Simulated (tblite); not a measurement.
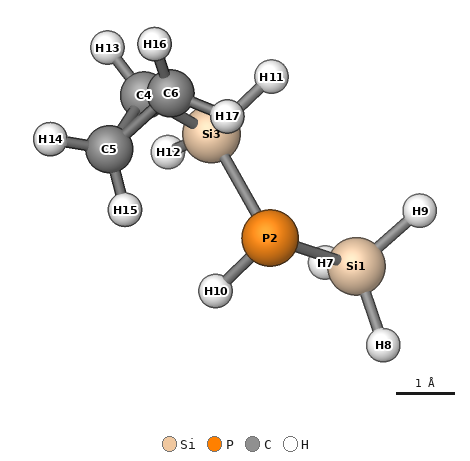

Fig. 1: The starting structure (ball-and-stick view, seen at a tilt; atoms are numbered from 1 in the order of the input). Bond lengths as drawn: C–C 1.49 to 1.50 Å, C–H 1.08 Å, C–Si 1.88 Å, H–P 1.38 Å, H–Si 1.46 to 1.47 Å and P–Si 2.23 to 2.24 Å.

**Molecular dynamics, with input and output: C₃H₁₁PSi₂ (part 1 of 3)**

C₃H₁₁PSi₂, computed with GFN2-xTB Langevin dynamics, gas phase (tblite 0.8.0).

**The program's output**
```
t/fs     T/K      E/eV
    0.0   518.0   -489.35118
   25.0   440.2   -488.65519
   50.0   514.0   -488.48454
   75.0   543.8   -488.54901
  100.0   345.6   -488.37641
  125.0   441.8   -488.39119
  150.0   445.1   -488.22457
  175.0   494.8   -488.23291
  200.0   625.5   -488.38756
  225.0   671.5   -488.21632
  250.0   666.3   -488.21379
  275.0   570.3   -488.12370
  300.0   584.9   -488.27175
  325.0   619.6   -488.16957
  350.0   549.0   -488.14449
  375.0   653.4   -488.32160
  400.0   676.0   -488.30696
  425.0   562.4   -487.85842
  450.0   673.1   -488.18400
  475.0   692.0   -488.25880
  500.0   704.7   -488.14664
  525.0   659.0   -487.99612
  550.0   905.8   -488.39077
  575.0   618.8   -487.86378
  600.0   541.4   -488.20783
  625.0   782.1   -488.32851
  650.0   500.6   -487.52021
  675.0   689.6   -487.81484
  700.0   515.5   -487.73056
  725.0   538.9   -487.78296
  750.0   821.7   -488.02734
  775.0   525.9   -488.01905
  800.0   656.8   -488.75433
  825.0   589.2   -488.23163
  850.0   443.7   -487.91048
  875.0   602.9   -487.99499
  900.0   886.9   -488.48448
  925.0   688.9   -487.92749
  950.0   735.8   -488.05500
  975.0   718.0   -488.00174
 1000.0   497.5   -487.77370
```

**Trajectory as extended XYZ (Å, eV, eV/Å), 41 frames, from step=0 to step=40**
```
17
Properties=species:S:1:pos:R:3:forces:R:3 step=0 time_fs=0.0 energy=-489.35118 temperature=518.0
Si    3.2483   -0.2550    0.6239   -0.0011  -0.0030  -0.0005
P     1.0629   -0.1907    1.0454   -0.0011   0.0014  -0.0036
Si    0.2112   -0.0682   -1.0215    0.0034  -0.0048  -0.0023
C    -1.6432    0.2015   -0.8294   -0.0003  -0.0017  -0.0025
C    -2.3633   -0.3236    0.3815    0.0000   0.0024  -0.0028
C    -2.1429    1.1417    0.2334   -0.0002   0.0019  -0.0035
H     3.6105   -1.1513   -0.4775   -0.0029   0.0048  -0.0003
H     3.8950   -0.7106    1.8537    0.0052  -0.0006   0.0051
H     3.6517    1.1114    0.2979    0.0033  -0.0019  -0.0027
H     0.9193   -1.5573    1.1756   -0.0014  -0.0006  -0.0007
H     0.8296    1.0785   -1.6983   -0.0014   0.0015   0.0020
H     0.4654   -1.2799   -1.8142    0.0011   0.0020   0.0028
H    -2.2127    0.1944   -1.7513    0.0022   0.0016   0.0042
H    -3.3615   -0.7169    0.2562    0.0002  -0.0044   0.0040
H    -1.7795   -0.8428    1.1297   -0.0029  -0.0017  -0.0003
H    -2.9866    1.7757    0.0034   -0.0030   0.0030   0.0015
H    -1.4113    1.6053    0.8806   -0.0010   0.0002  -0.0005
17
Properties=species:S:1:pos:R:3:forces:R:3 step=1 time_fs=25.0 energy=-488.65519 temperature=440.2
Si    3.2118   -0.3080    0.6375   -0.0613  -1.8228  -0.0390
P     1.0483   -0.1843    1.0880   -0.4263   0.9465  -0.3654
Si    0.1744   -0.0090   -1.0388    1.1737   0.1966   0.7900
C    -1.6523    0.1412   -0.8375   -1.5901   0.4574  -0.7587
C    -2.4441   -0.3901    0.3255    1.8664   0.0283   0.2729
C    -2.2290    1.0713    0.2369   -0.2155   1.7108  -1.0888
H     3.1509   -1.5973   -0.1949    0.4875   0.8595   0.2595
H     4.0217   -0.6291    1.8223   -0.2192  -0.0146   0.0559
H     3.8503    0.8260    0.0681    0.1289   0.6681  -0.5472
H     0.9664   -1.5302    1.1924   -0.1635  -0.5870   0.0227
H     0.6665    1.3326   -1.4955   -0.0277  -0.5782  -0.0530
H     0.4864   -1.2049   -1.8449    0.0788   0.2494  -0.0535
H    -2.1518    0.0715   -1.8290    0.0040   0.3668   0.7646
H    -3.3652   -0.8396    0.1376   -1.2500  -0.4432  -0.1544
H    -1.7752   -0.9530    0.9924   -0.6711   0.3589   0.2535
H    -2.9930    1.9353   -0.0338    1.1797  -2.3064   0.5136
H    -1.4385    1.4850    0.8612   -0.2943  -0.0901   0.1274
17
Properties=species:S:1:pos:R:3:forces:R:3 step=2 time_fs=50.0 energy=-488.48454 temperature=514.0
Si    3.1529   -0.4094    0.5458   -0.1353   0.4967   0.0294
P     0.9759   -0.0790    1.0982    0.2248  -0.3641   0.0253
Si    0.0661    0.0948   -0.9358   -0.8551  -2.0615  -0.2774
C    -1.8599    0.1806   -0.9064    0.1514   0.4642   1.4379
C    -2.6551   -0.3974    0.2626    0.2661  -1.6382  -0.1682
C    -2.3324    1.0019    0.3140    0.7459   2.9544  -0.7968
H     3.7187   -1.5054   -0.3191   -0.3880   0.2364   0.6062
H     3.7312   -0.4168    1.9807   -0.1487   0.0527  -1.2194
H     3.2175    0.7493   -0.4410    0.3831  -0.3714   0.7258
H     0.6784   -1.4313    1.2427   -0.0225   0.2499   0.0107
H     0.7131    1.0349   -1.7824    0.2316   0.8973  -0.3495
H     0.5073   -1.2234   -1.5520   -0.3515   0.4256   0.0803
H    -2.4510    0.3807   -1.7765    0.2107  -0.0309  -0.5166
H    -3.7241   -0.6035    0.1468    0.5413  -0.3056  -0.1879
H    -2.0890   -1.1583    0.8247   -0.5338   0.6419   0.0991
H    -3.1095    1.7558    0.0124    0.5458  -0.8399   0.7517
H    -1.5338    1.4911    0.9279   -0.8656  -0.8075  -0.2506
17
Properties=species:S:1:pos:R:3:forces:R:3 step=3 time_fs=75.0 energy=-488.54901 temperature=543.8
Si    3.0796   -0.4555    0.4956   -1.0519   0.8984  -0.2715
P     0.9336   -0.0027    1.1526    0.1292  -0.6493  -0.4765
Si   -0.0898    0.0487   -0.8819    1.9089   1.4244  -0.0871
C    -1.8597    0.3407   -0.7255   -1.8813  -0.7447   0.1019
C    -2.7957   -0.3845    0.2164   -0.4751   0.8140  -0.2833
C    -2.4446    1.0786    0.3829    1.4619  -1.4713   2.2507
H     3.2100   -1.7637   -0.1018   -0.0272  -0.2038  -0.4851
H     3.9861   -0.4940    1.5832    0.5293  -0.0497   1.0504
H     3.4478    0.8130   -0.1875   -0.1307  -0.5296  -0.1606
H     0.5239   -1.3216    1.5014    0.2670   0.5558  -0.2338
H     0.2391    1.3952   -1.5992    0.2775  -0.9818   0.4807
H     0.0263   -1.0424   -1.8024    0.3654  -0.6434  -0.4057
H    -2.4495    0.5173   -1.5888    0.1453   0.1448  -1.2479
H    -3.7464   -0.6857   -0.2460    0.3349   0.3106   0.5297
H    -2.4910   -1.0129    1.0162    0.4667  -0.5617   0.1524
H    -3.1360    1.8149    0.3015   -1.8992   1.8892  -0.5970
H    -1.7486    1.2862    1.2188   -0.4207  -0.2019  -0.3175
17
Properties=species:S:1:pos:R:3:forces:R:3 step=4 time_fs=100.0 energy=-488.37641 temperature=345.6
Si    3.0064   -0.5004    0.4544   -1.7511  -1.7286  -1.8073
P     0.9381    0.0237    1.1692   -0.2489   0.0533  -0.6355
Si   -0.1070    0.0218   -0.8744   -1.4761  -0.5117   1.2814
C    -2.0682    0.4139   -0.6440    0.3851   0.9122  -1.0689
C    -2.9658   -0.3241    0.2564   -0.9686  -0.3831   1.2380
C    -2.6376    1.0974    0.5983   -1.1230  -0.1416  -0.7835
H     2.8924   -1.8387   -0.4113    0.1019   0.9209   0.8625
H     3.6274   -0.8464    1.6488    1.0917  -0.1790   1.3057
H     3.4763    0.3104   -0.6192    0.4002   0.8317  -0.1511
H     0.6329   -1.2725    1.5091   -0.0115  -0.0641   0.0402
H     0.7288    1.0149   -1.4497    0.2042   0.9156  -0.6797
H     0.1672   -1.2283   -1.6210   -0.2957   0.1467   0.1537
H    -2.6187    0.6940   -1.5678    0.7728  -0.0493   0.3858
H    -4.0154   -0.5832    0.0283    0.7844   0.2330  -0.2874
H    -2.5614   -0.9802    0.9876    0.3943  -0.9191   0.1409
H    -3.4832    1.7967    0.7009    0.6042  -0.1045  -0.9862
H    -1.9979    1.2408    1.4104    1.1360   0.0676   0.9914
17
Properties=species:S:1:pos:R:3:forces:R:3 step=5 time_fs=125.0 energy=-488.39119 temperature=441.8
Si    2.9755   -0.5915    0.3685    0.7773   2.5611   2.0794
P     0.9492   -0.0276    1.2127    0.4855   0.5060  -0.3761
Si   -0.2059   -0.0524   -0.6905    1.0121  -0.6101  -0.5726
C    -1.9667    0.4471   -0.5164   -0.1078  -0.2926   0.1924
C    -3.0073   -0.3268    0.1994    0.5199  -0.1439   2.2970
C    -2.6467    1.1058    0.6096   -1.0585  -0.4962   0.8211
H     3.1025   -1.9214   -0.0495    0.1488  -1.1812  -0.5319
H     3.8883   -0.2164    1.6108   -0.7566  -0.7923  -0.7865
H     3.5582    0.5317   -0.4164   -0.5591  -0.5314  -0.3337
H     0.5151   -1.2665    1.5963    0.0205  -0.3704   0.0280
H     0.2304    0.8089   -1.8417    0.2200  -0.2262   0.5662
H    -0.1454   -1.4412   -1.2323   -0.0636   0.2179   0.0383
H    -2.2169    0.8387   -1.4450   -0.9099   0.7277  -1.5724
H    -4.0532   -0.5388    0.0204    0.4035  -0.0071  -0.8152
H    -2.5482   -1.0625    0.9081   -0.6543   0.4168  -0.6449
H    -3.3975    1.8318    0.3156    0.1404   0.1168   0.2277
H    -2.2786    1.2395    1.6285    0.3817   0.1052  -0.6168
17
Properties=species:S:1:pos:R:3:forces:R:3 step=6 time_fs=150.0 energy=-488.22457 temperature=445.1
Si    3.0193   -0.5608    0.3232   -0.9406  -1.2898  -2.3625
P     1.0590   -0.0601    1.2580    0.1022  -0.5827   0.6957
Si   -0.1813   -0.2117   -0.5650   -1.1503   2.0487  -0.7081
C    -1.9998    0.6161   -0.5811    0.0154  -1.9119   3.0377
C    -3.0406   -0.2594    0.2553   -0.6416   1.3776  -2.9769
C    -2.7743    1.1560    0.6709    2.4975  -1.4684  -0.7216
H     3.0077   -2.0231   -0.1600   -0.0459   0.6411   0.4923
H     4.0460   -0.5244    1.2765    0.9920   0.3657   0.8413
H     3.1355   -0.0026   -1.0869    0.1076   0.2051   0.9882
H     0.9639   -1.3789    1.7549   -0.1915   0.5355  -0.1378
H     0.6764    0.7395   -1.3673   -0.4566  -0.3984  -0.0248
H    -0.3679   -1.4825   -1.2195    0.0793  -0.4695  -0.0979
H    -2.4279    0.8403   -1.5206    0.0352   0.4510  -0.7201
H    -3.9105   -0.4784   -0.4452    0.6713   0.4230   1.3807
H    -2.7390   -1.1513    0.7377    0.3863  -0.1276   0.7589
H    -3.4180    1.9728    0.4871   -0.7317   0.2881  -0.0037
H    -2.0885    1.2838    1.5321   -0.7285  -0.0875  -0.4415
17
Properties=species:S:1:pos:R:3:forces:R:3 step=7 time_fs=175.0 energy=-488.23291 temperature=494.8
Si    3.0365   -0.5937    0.2700   -0.7166  -0.9467   0.9095
P     1.1093   -0.0659    1.3283   -0.6712  -0.6821  -0.5355
Si   -0.2866   -0.1127   -0.5458    1.5643  -2.1042   1.9333
C    -1.9647    0.5516   -0.5685   -0.8416   1.6755   0.1509
C    -2.9842   -0.1692    0.2577   -1.9729   0.8509  -2.5006
C    -2.6819    1.2387    0.6233    0.3778   0.4494  -2.1652
H     3.0143   -2.0611    0.0003    0.1349   0.5989  -0.1459
H     4.1394   -0.2490    1.1337    0.3321  -0.1155   0.4822
H     3.1793    0.3756   -0.7481   -0.0159   0.4799  -1.1243
H     0.7404   -1.4119    1.6916    0.3278   0.8983  -0.2096
H     0.2626    0.4060   -1.7098    1.1416   0.7361  -1.5579
H    -0.4201   -1.5987   -0.7275    0.0362   0.3517  -0.0849
H    -2.1676    1.0710   -1.5523   -0.4036  -1.0069   1.0988
H    -3.8760   -0.4578   -0.3448    0.2128   0.5552   0.8333
H    -2.6579   -0.9984    0.8036    0.5395  -0.5757   1.0541
H    -3.1569    2.1528    0.1901   -0.4414  -1.1871   0.9511
H    -2.0938    1.4448    1.4714    0.3962   0.0223   0.9107
17
Properties=species:S:1:pos:R:3:forces:R:3 step=8 time_fs=200.0 energy=-488.38756 temperature=625.5
Si    3.0007   -0.5360    0.2796    0.9403   0.3764   0.0791
P     1.0684    0.0518    1.2059    0.3653   0.1798   0.6406
Si   -0.2212   -0.1177   -0.5686   -1.0257  -0.7088  -1.3452
C    -2.0025    0.6435   -0.5890   -0.6693  -0.0162   1.2261
C    -3.0010   -0.0001    0.4374    2.2065  -0.6388   0.3988
C    -2.5739    1.3938    0.6212    1.8299  -0.0189   0.5862
H     3.2429   -1.8728   -0.2359   -0.1796  -0.4330   0.1306
H     4.0486   -0.3962    1.4328   -0.7986   0.1198  -1.0296
H     3.0667    0.1976   -1.0472    0.1587   0.0286   0.8409
H     0.8194   -1.2089    1.7475   -0.0642   0.2338  -0.1994
H     0.5227    0.0811   -1.9373   -0.6113   0.0128   1.1474
H    -0.6622   -1.5444   -0.4840    0.3233   0.1049  -0.2771
H    -2.2848    0.9157   -1.6139   -0.4387  -0.1453   0.7049
H    -4.0166   -0.2188    0.2918   -0.9409  -0.1341  -0.7932
H    -2.5522   -0.7493    1.1615   -0.4002   0.8211  -1.0149
H    -3.2669    2.2044    0.6449   -0.3680   0.2770  -0.7064
H    -1.8268    1.5552    1.4228   -0.3275  -0.0590  -0.3888
17
Properties=species:S:1:pos:R:3:forces:R:3 step=9 time_fs=225.0 energy=-488.21632 temperature=671.5
Si    3.0139   -0.5210    0.3067   -1.0433  -0.4554  -1.4341
P     1.0226    0.2042    1.1350    0.7753   1.5220  -1.3138
Si   -0.3064   -0.1760   -0.6562    1.9061   1.4826   0.9500
C    -1.9176    0.6493   -0.3570   -1.1327   0.2521   0.3478
C    -2.9162    0.1429    0.6158   -0.5886   0.3636   2.5836
C    -2.4046    1.5839    0.6998    0.3311  -0.7582   2.1180
H     2.7493   -2.0169   -0.1900    0.4726   1.4227   0.3790
H     4.0181   -0.3957    1.3021    0.5314  -0.1598   0.7672
H     3.5097    0.4578   -0.7753   -0.5517  -0.7970   0.5630
H     0.6749   -0.8803    1.7617   -0.3959  -1.7568   1.0548
H     0.5140    0.5608   -1.6262   -0.2360  -0.0814  -0.2933
H    -0.4537   -1.5330   -0.9676   -0.2251  -1.4197  -0.3990
H    -2.4154    0.7888   -1.2726   -0.5268   0.4398  -1.3067
H    -3.9696   -0.0691    0.4808    0.0072   0.4072  -1.0571
H    -2.7170   -0.3952    1.5513    0.9306  -0.2959  -0.6198
H    -3.1176    2.3773    0.7005   -0.2614   0.3732  -1.2407
H    -1.7899    1.7946    1.6176    0.0071  -0.5391  -1.0989
17
Properties=species:S:1:pos:R:3:forces:R:3 step=10 time_fs=250.0 energy=-488.21379 temperature=666.3
Si    2.9964   -0.5243    0.3675   -0.3244   0.7287   2.3542
P     1.0450    0.3429    1.0570   -0.3218  -1.0413   0.5386
Si   -0.2884   -0.0948   -0.6828   -1.1514  -1.0895  -1.4499
C    -2.1127    0.5327   -0.3140    0.9914   1.3908  -0.2933
C    -2.9185    0.3229    0.8969   -1.4394   0.3256   0.3445
C    -2.1006    1.5956    0.8103   -2.3193  -0.2000  -0.3650
H     2.8460   -1.7193   -0.2943   -0.3145  -2.1129  -1.0976
H     3.7847   -0.8028    1.6071   -0.1986   0.2522  -0.4344
H     3.5646    0.3689   -0.5457    0.6943   1.1121  -0.8129
H     0.5982   -0.8800    1.7603    0.4584   1.1170  -0.5914
H     0.0299    0.5000   -2.0830   -0.0384  -0.1857   1.1299
H    -0.2167   -1.6743   -1.0543   -0.1763   1.3603   0.4648
H    -2.7330    0.8528   -1.1439    0.4584  -0.1441  -0.3978
H    -4.0740    0.3647    0.9010    1.8450   0.3563  -0.4511
H    -2.6726   -0.4830    1.4933    0.8797  -1.3117   1.4215
H    -2.8718    2.3951    0.7274    1.2105  -0.0453  -0.2365
H    -1.2361    1.8676    1.4075   -0.2534  -0.5124  -0.1235
17
Properties=species:S:1:pos:R:3:forces:R:3 step=11 time_fs=275.0 energy=-488.12370 temperature=570.3
Si    2.9619   -0.5345    0.3192    1.4334  -0.8842  -0.0579
P     1.1224    0.4853    0.9573   -0.7137  -0.5565   0.5503
Si   -0.3882    0.0182   -0.6980    0.6108   0.5607   0.5625
C    -2.0736    0.6229   -0.2167   -1.0673  -0.2312  -0.4871
C    -2.8495    0.3414    1.0555    1.2093  -2.6744   1.1378
C    -2.0402    1.5591    0.9419   -1.4517   1.9017  -1.2242
H     2.7897   -1.7985   -0.5579    0.0746   0.9150   0.5713
H     3.8360   -0.9839    1.5441   -0.8577   0.3936  -0.9447
H     3.7624    0.5211   -0.3999   -0.3944  -0.5237   0.2275
H     0.7210   -0.5500    1.8740    0.1570   0.6773  -0.6531
H     0.1846    0.6641   -1.8539    0.0194   0.1359  -0.3921
H    -0.5372   -1.3723   -0.7217    0.0790  -1.7365  -0.3527
H    -2.9444    0.7531   -0.9019    1.4951   0.4695  -0.3683
H    -3.8413    0.0348    0.7846   -0.6577   1.0833   0.5646
H    -2.4741   -0.4351    1.7848   -0.0771   0.9009  -0.6519
H    -2.3612    2.5842    0.7151   -0.4833  -0.4439   0.6396
H    -1.0991    1.5457    1.4168    0.6242   0.0128   0.8785
17
Properties=species:S:1:pos:R:3:forces:R:3 step=12 time_fs=300.0 energy=-488.27175 temperature=584.9
Si    2.9852   -0.5565    0.2824   -0.7215   1.0145  -0.0650
P     1.1322    0.6383    0.8956    0.2096  -0.1702  -1.2486
Si   -0.3949   -0.1051   -0.6488   -0.1453   1.5385  -0.7148
C    -2.0258    0.7942   -0.1028   -1.0329  -0.8717  -0.1634
C    -2.8284    0.2918    1.1120    0.5287  -0.6184  -0.5160
C    -2.2271    1.6389    1.1341    1.8316   0.0698  -0.1421
H     2.4055   -1.4482   -0.7129    0.3740  -0.1915  -0.1802
H     3.5039   -1.2426    1.4350    0.1806  -0.2951   0.3195
H     3.9619    0.4619   -0.1783   -0.2818  -0.4024   0.0031
H     0.7127   -0.1565    1.8874   -0.1894  -0.6564   0.8065
H    -0.0068    0.8223   -1.7696    0.0292  -0.1885   0.2514
H    -0.4472   -1.3647   -1.5313   -0.0986   0.3729   1.1125
H    -2.6874    1.0743   -0.9478    0.7169  -0.0944   0.3581
H    -3.8820    0.4068    1.1734   -0.8920  -0.5470  -0.5323
H    -2.4978   -0.6851    1.4881    0.2257   0.9866   0.5905
H    -2.9212    2.4063    0.8865   -0.4528   0.6064   0.4370
H    -1.3925    2.0018    1.7510   -0.2821  -0.5529  -0.3163
17
Properties=species:S:1:pos:R:3:forces:R:3 step=13 time_fs=325.0 energy=-488.16957 temperature=619.6
Si    2.9583   -0.4822    0.2212    0.0913  -0.3103  -0.5324
P     1.1629    0.6526    0.8679    1.3190   0.7512   0.2812
Si   -0.3769    0.0484   -0.5852   -0.1504  -0.7604   0.8732
C    -1.9890    0.7913    0.0493   -0.5135   0.9981  -0.2842
C    -2.7759    0.1771    1.1486   -2.3618   0.9156  -0.2932
C    -2.3370    1.6312    1.2676    1.9875  -2.0014   1.5712
H     3.0066   -1.0795   -1.1229   -0.5379  -0.1128  -0.0160
H     3.3944   -1.5515    1.0931   -0.1149  -0.1958   0.3521
H     4.0844    0.3828    0.0391    0.4617   0.7304   0.2575
H     1.0905    0.0468    2.1076   -0.5082  -0.2536  -0.3178
H     0.2143    0.3627   -1.9167   -0.4316  -0.1407   0.4885
H    -0.7394   -1.3207   -0.1371    0.3128  -0.2465  -0.7224
H    -2.5906    1.1044   -0.7878   -0.3897   0.1392  -0.2527
H    -3.8653   -0.0673    1.1303    0.9185   0.2194  -0.6153
H    -2.2724   -0.4980    1.7775    0.5815  -0.6149   0.6944
H    -2.8856    2.5485    1.2175   -0.4433  -0.2537  -0.0878
H    -1.6310    1.5478    2.1540   -0.2210   1.1361  -1.3965
```

The tblite run behind this (17 atoms in its input) needed 13 s of wall time on one thread of Arm Neoverse V2, with a peak memory of 0.18 GiB. The host was shared with other jobs, which can slow a run.
